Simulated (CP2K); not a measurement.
**MNDO run of C2H4Cl2Si (SMILES C=C(Cl)[SiH2]Cl)**

Aim: the energy change on altering one bond length of C2H4Cl2Si at MNDO, from 2 runs. The job is set up through an ASE script.

Program for the calculation: CP2K 2026.2.

3 further runs of the same task are left out: 3 set aside as unsound or not needed.

## 1. The structure to begin with

C2H4Cl2Si has 9 atoms, charge 0, and is taken as a singlet. As SMILES, `C=C(Cl)[SiH2]Cl`. The shape is that of a GFN2-xTB optimisation. This is one conformer, not always the lowest.

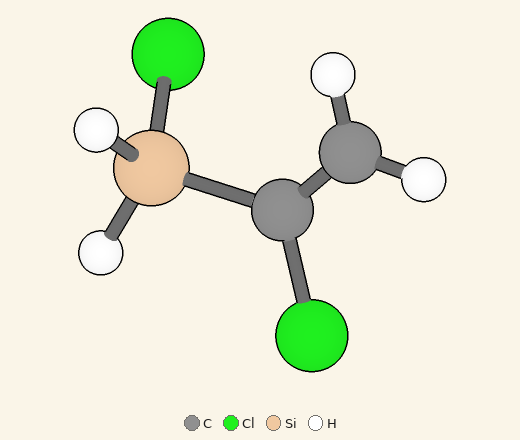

The structure, seen from a chosen angle (carbon grey, chlorine green, silicon light orange, hydrogen white).

## 2. Energy and forces at MNDO

The input, molecule.xyz:

```xyz
9

C     -0.014590     1.037440     1.183660
C      0.570880     0.224140     0.319520
Cl     2.307870     0.159870     0.260760
Si    -0.323350    -0.927070    -0.902730
Cl    -1.454750     0.211230    -2.112740
H      0.532820     1.672240     1.860720
H     -1.089420     1.084850     1.234040
H      0.671880    -1.641570    -1.690480
H     -1.201340    -1.821140    -0.152750
```

The input, calc.py:

```python
import numpy as np
from ase.io import read
from ase.calculators.cp2k import CP2K

atoms = read("molecule.xyz")
atoms.set_cell([15.8, 15.5, 16.0])
atoms.center()
template = """
&FORCE_EVAL
 METHOD QUICKSTEP
 &DFT
  &QS
   METHOD MNDO
   EPS_DEFAULT 1.0E-10
   &SE
    &COULOMB
     CUTOFF [angstrom] 50
     RC_RANGE [angstrom] 0
    &END COULOMB
    &EXCHANGE
     CUTOFF [angstrom] 50
     RC_RANGE [angstrom] 0
    &END EXCHANGE
   &END SE
  &END QS
  &POISSON
   PERIODIC NONE
   POISSON_SOLVER ANALYTIC
  &END POISSON
  &SCF
   SCF_GUESS ATOMIC
   EPS_SCF 1.0E-07
   MAX_SCF 80
   ADDED_MOS 8
   &DIAGONALIZATION
    ALGORITHM STANDARD
   &END DIAGONALIZATION
   &MIXING
    METHOD DIRECT_P_MIXING
    ALPHA 0.4
   &END MIXING
  &END SCF
  &PRINT
   &MOMENTS
    PERIODIC F
    REFERENCE COM
    MAX_MOMENT 1
   &END MOMENTS
   &MO ON
    ENERGIES T
    OCCUPATION_NUMBERS T
    NDIGITS 6
    &EACH
     QS_SCF 0
    &END EACH
    ADD_LAST NUMERIC
   &END MO
   &HIRSHFELD OFF
   &END HIRSHFELD
  &END PRINT
 &END DFT
 &SUBSYS
 &END SUBSYS
&END FORCE_EVAL
"""
calc = CP2K(command="cp2k.psmp -s", label="calc", inp=template, basis_set=None, basis_set_file=None, potential_file=None, pseudo_potential=None, xc=None, cutoff=None, max_scf=None, charge=None, uks=False,
            force_eval_method=None, print_level="LOW", poisson_solver=None, stress_tensor=False)
atoms.calc = calc
print("E / eV:", round(atoms.get_potential_energy(), 6))
forces = atoms.get_forces()
print(np.array2string(forces, precision=5, suppress_small=True))
print("largest force / (eV/A): %.4f" % np.linalg.norm(forces, axis=1).max())
```

Started as:

```bash
$ OMP_NUM_THREADS=1 python calc.py
```

The program printed:

```text
E / eV: -1110.432587
[[-0.10597  0.19294  0.23263]
 [-1.11113 -2.04418 -2.17769]
 [ 0.50868 -0.12227 -0.11989]
 [ 2.67295 -1.34482  2.73151]
 [-1.11124  1.02958 -1.20147]
 [ 0.03088  0.40059  0.42186]
 [-0.58907  0.24691  0.25765]
 [-1.20407  0.68626  0.72335]
 [ 0.90898  0.95499 -0.86796]]
largest force / (eV/A): 4.0515
```

calc.out:

```text
CP2K| version string:                                       CP2K version 2026.2
 CP2K| Input file name                                                  calc.inp

 GLOBAL| Basis set file name                                           BASIS_SET
 GLOBAL| Potential file name                                           POTENTIAL
 GLOBAL| Coordinate file name                                      __STD_INPUT__
 GLOBAL| Method name                                                        CP2K
 GLOBAL| Project name                                                       calc
 GLOBAL| Run type                                                   ENERGY_FORCE
 GLOBAL| FFT library                                                       FFTW3
 GLOBAL| Diagonalization library                                       ScaLAPACK
 GLOBAL| Global print level                                                  LOW
 GLOBAL| Total number of message passing processes                             1
 GLOBAL| Number of threads for this process                                    1
 GLOBAL| CPU model name                                                  UNKNOWN

 GENERATE|  Preliminary Number of Bonds generated:                             0
 GENERATE|  Achieved consistency in connectivity generation.

 *** WARNING in qs_kind_types.F:2264 :: Information provided in the input ***
 *** file regarding BASIS for KIND <C> will be ignored!                   ***

 *** WARNING in qs_kind_types.F:2264 :: Information provided in the input ***
 *** file regarding BASIS for KIND <Cl> will be ignored!                  ***

 *** WARNING in qs_kind_types.F:2264 :: Information provided in the input ***
 *** file regarding BASIS for KIND <Si> will be ignored!                  ***

 *** WARNING in qs_kind_types.F:2264 :: Information provided in the input ***
 *** file regarding BASIS for KIND <H> will be ignored!                   ***

[... 53 lines left out ...]
  Step     Update method      Time    Convergence         Total energy    Change
[... 27 lines left out ...]
  *** SCF run converged in    25 steps ***
[... 6 lines left out ...]
  Total energy [eV]:                                        -1110.43258700045862
[... 2 lines left out ...]
  Heat of formation [kcal/mol]:                               -38.24872708178943
[... 13 lines left out ...]
 SE_DIPOLE| Dipole type                                             non-periodic
 SE_DIPOLE| Moment [a.u.]           0.17828899       0.46511818      -0.64433039
 SE_DIPOLE| Moment [Debye]          0.45316537       1.18221238      -1.63772435
 SE_DIPOLE| Derivative [a.u.]       0.00000000       0.00000000       0.00000000

 ENERGY| Total FORCE_EVAL ( QS ) energy [hartree]            -40.807648477345346

 -------------------------------------------------------------------------------
 -                                                                             -
 -                                T I M I N G                                  -
 -                                                                             -
 -------------------------------------------------------------------------------
 SUBROUTINE                       CALLS  ASD         SELF TIME        TOTAL TIME
                                MAXIMUM       AVERAGE  MAXIMUM  AVERAGE  MAXIMUM
 CP2K                                 1  1.0    0.044    0.044    0.098    0.098
 qs_forces                            1  2.0    0.000    0.000    0.043    0.043
 qs_energies                          1  3.0    0.000    0.000    0.041    0.041
 scf_env_do_scf                       1  4.0    0.000    0.000    0.039    0.039
 scf_env_do_scf_inner_loop           25  5.0    0.002    0.002    0.039    0.039
 qs_scf_new_mos                      25  6.0    0.000    0.000    0.027    0.027
 calculate_dm_sparse                 25  7.0    0.000    0.000    0.016    0.016
 cp_dbcsr_plus_fm_fm_t               25  8.0    0.000    0.000    0.016    0.016
 dbcsr_multiply_generic              25  9.0    0.001    0.001    0.012    0.012
 rebuild_ks_matrix                   26  6.9    0.000    0.000    0.008    0.008
 build_se_fock_matrix                26  7.9    0.000    0.000    0.008    0.008
 qs_ks_update_qs_env                 25  6.0    0.000    0.000    0.008    0.008
 read_input                           1  2.0    0.004    0.004    0.007    0.007
 build_fock_matrix_coulomb           26  8.9    0.002    0.002    0.006    0.006
 make_m2s                            50 10.0    0.000    0.000    0.006    0.006
 -------------------------------------------------------------------------------

 -------------------------------------------------------------------------------
```

It took 0.99 s on 1 thread of Arm Neoverse V1, shared host.

## 3. The distorted shape, same level

The input, molecule.xyz:

```xyz
9

C     -0.122122     1.042183     1.188700
C      0.463348     0.228883     0.324560
Cl     2.200338     0.164613     0.265800
Si    -0.430882    -0.922327    -0.897690
Cl    -1.562282     0.215973    -2.107700
H      0.425288     1.676983     1.865760
H     -1.089420     1.084850     1.234040
H      0.564348    -1.636827    -1.685440
H     -1.308872    -1.816397    -0.147710
```

The input, run.py:

```python
import numpy as np
from ase.io import read
from ase.calculators.cp2k import CP2K

atoms = read("molecule.xyz")
atoms.set_cell([15.8, 15.5, 16.0])
atoms.center()
template = """
&FORCE_EVAL
  METHOD QUICKSTEP
  &DFT
    &QS
      METHOD MNDO
      EPS_DEFAULT 1.0E-10
      &SE
        &COULOMB
          CUTOFF [angstrom] 50
          RC_RANGE [angstrom] 0
        &END COULOMB
        &EXCHANGE
          CUTOFF [angstrom] 50
          RC_RANGE [angstrom] 0
        &END EXCHANGE
      &END SE
    &END QS
    ! cluster boundary conditions
    &POISSON
      PERIODIC NONE
      POISSON_SOLVER ANALYTIC
    &END POISSON
    ! SCF settings
    &SCF
      SCF_GUESS ATOMIC
      EPS_SCF 1.0E-07
      MAX_SCF 80
      ADDED_MOS 8
      &DIAGONALIZATION
        ALGORITHM STANDARD
      &END DIAGONALIZATION
      &MIXING
        METHOD DIRECT_P_MIXING
        ALPHA 0.4
      &END MIXING
    &END SCF
    ! extra output
    &PRINT
      &MOMENTS
        PERIODIC F
        REFERENCE COM
        MAX_MOMENT 1
      &END MOMENTS
      &MO ON
        ENERGIES T
        OCCUPATION_NUMBERS T
        NDIGITS 6
        &EACH
          QS_SCF 0
        &END EACH
        ADD_LAST NUMERIC
      &END MO
      &HIRSHFELD OFF
      &END HIRSHFELD
    &END PRINT
  &END DFT
  &SUBSYS
  &END SUBSYS
&END FORCE_EVAL
"""
calc = CP2K(command="cp2k.psmp -s", label="molecule", inp=template, basis_set=None, basis_set_file=None, potential_file=None, pseudo_potential=None, xc=None, cutoff=None, max_scf=None, charge=None, uks=False,
            force_eval_method=None, print_level="LOW", poisson_solver=None, stress_tensor=False)
atoms.calc = calc
e = atoms.get_potential_energy()
f = atoms.get_forces()
print(f"energy = {e:.6f} eV")
print("forces (eV/angstrom):")
for s, v in zip(atoms.get_chemical_symbols(), f):
    print(f"{s:2s} {v[0]:10.5f} {v[1]:10.5f} {v[2]:10.5f}")
```

Started as:

```bash
$ OMP_NUM_THREADS=1 python run.py
```

The program printed:

```text
energy = -1110.082314 eV
forces (eV/angstrom):
C     5.00284   -0.03572   -0.01067
C    -0.79967   -2.16378   -2.30484
Cl    0.51376   -0.13245   -0.13065
Si    2.66502   -1.35681    2.71708
Cl   -1.10992    1.02916   -1.19991
H     0.25819    0.45345    0.47897
H    -6.23632    0.56373    0.59327
H    -1.20358    0.68693    0.72408
H     0.90968    0.95549   -0.86732
```

molecule.out:

```text
CP2K| version string:                                       CP2K version 2026.2
 CP2K| Input file name                                              molecule.inp

 GLOBAL| Basis set file name                                           BASIS_SET
 GLOBAL| Potential file name                                           POTENTIAL
 GLOBAL| Coordinate file name                                      __STD_INPUT__
 GLOBAL| Method name                                                        CP2K
 GLOBAL| Project name                                                   molecule
 GLOBAL| Run type                                                   ENERGY_FORCE
 GLOBAL| FFT library                                                       FFTW3
 GLOBAL| Diagonalization library                                       ScaLAPACK
 GLOBAL| Global print level                                                  LOW
 GLOBAL| Total number of message passing processes                             1
 GLOBAL| Number of threads for this process                                    1
 GLOBAL| CPU model name                                                  UNKNOWN

 GENERATE|  Preliminary Number of Bonds generated:                             0
 GENERATE|  Achieved consistency in connectivity generation.

 *** WARNING in qs_kind_types.F:2264 :: Information provided in the input ***
 *** file regarding BASIS for KIND <C> will be ignored!                   ***

 *** WARNING in qs_kind_types.F:2264 :: Information provided in the input ***
 *** file regarding BASIS for KIND <Cl> will be ignored!                  ***

 *** WARNING in qs_kind_types.F:2264 :: Information provided in the input ***
 *** file regarding BASIS for KIND <Si> will be ignored!                  ***

 *** WARNING in qs_kind_types.F:2264 :: Information provided in the input ***
 *** file regarding BASIS for KIND <H> will be ignored!                   ***

[... 53 lines left out ...]
  Step     Update method      Time    Convergence         Total energy    Change
[... 26 lines left out ...]
  *** SCF run converged in    24 steps ***
[... 6 lines left out ...]
  Total energy [eV]:                                        -1110.08231351384848
[... 2 lines left out ...]
  Heat of formation [kcal/mol]:                               -30.17122794958941
[... 13 lines left out ...]
 SE_DIPOLE| Dipole type                                             non-periodic
 SE_DIPOLE| Moment [a.u.]           0.17646073       0.47295511      -0.63554828
 SE_DIPOLE| Moment [Debye]          0.44851839       1.20213188      -1.61540245
 SE_DIPOLE| Derivative [a.u.]       0.00000000       0.00000000       0.00000000

 ENERGY| Total FORCE_EVAL ( QS ) energy [hartree]            -40.794776163006084

 -------------------------------------------------------------------------------
 -                                                                             -
 -                                T I M I N G                                  -
 -                                                                             -
 -------------------------------------------------------------------------------
 SUBROUTINE                       CALLS  ASD         SELF TIME        TOTAL TIME
                                MAXIMUM       AVERAGE  MAXIMUM  AVERAGE  MAXIMUM
 CP2K                                 1  1.0    0.045    0.045    0.097    0.097
 qs_forces                            1  2.0    0.000    0.000    0.040    0.040
 qs_energies                          1  3.0    0.000    0.000    0.037    0.037
 scf_env_do_scf                       1  4.0    0.000    0.000    0.036    0.036
 scf_env_do_scf_inner_loop           24  5.0    0.001    0.001    0.036    0.036
 qs_scf_new_mos                      24  6.0    0.000    0.000    0.024    0.024
 calculate_dm_sparse                 24  7.0    0.000    0.000    0.014    0.014
 cp_dbcsr_plus_fm_fm_t               24  8.0    0.000    0.000    0.014    0.014
 dbcsr_multiply_generic              24  9.0    0.001    0.001    0.011    0.011
 rebuild_ks_matrix                   25  6.9    0.000    0.000    0.008    0.008
 read_input                           1  2.0    0.005    0.005    0.008    0.008
 build_se_fock_matrix                25  7.9    0.000    0.000    0.008    0.008
 qs_ks_update_qs_env                 24  6.0    0.000    0.000    0.008    0.008
 build_fock_matrix_coulomb           25  8.9    0.002    0.002    0.006    0.006
 make_m2s                            48 10.0    0.000    0.000    0.005    0.005
 -------------------------------------------------------------------------------

 -------------------------------------------------------------------------------
```

Wall time 0.95 s (1 thread of Arm Neoverse V1, shared host).

## 4. Outcome

Level: MNDO.

| quantity | value |
| --- | --- |
| first shape: total energy | -40.80765 Eh |
| first shape: dipole moment | 2.07 D |
| first shape: HOMO energy | -10.61 eV |
| first shape: LUMO energy | 0.01 eV |
| first shape: HOMO–LUMO gap | 10.62 eV |
| first shape: heat of formation | -38.2 kcal/mol |
| distorted shape: total energy | -40.79478 Eh |
| distorted shape: dipole moment | 2.06 D |
| distorted shape: HOMO energy | -10.63 eV |
| distorted shape: LUMO energy | -0.01 eV |
| distorted shape: HOMO–LUMO gap | 10.62 eV |
| distorted shape: heat of formation | -30.2 kcal/mol |
| energy change with the C1–H7 bond shortened from 1.077 to 0.969 Å | 0.350 eV |

With the C1–H7 bond shortened from 1.077 to 0.969 Å the energy rises by 0.35 eV (8.1 kcal/mol). The first shape isn't relaxed at this level, so the change isn't measured from a minimum.
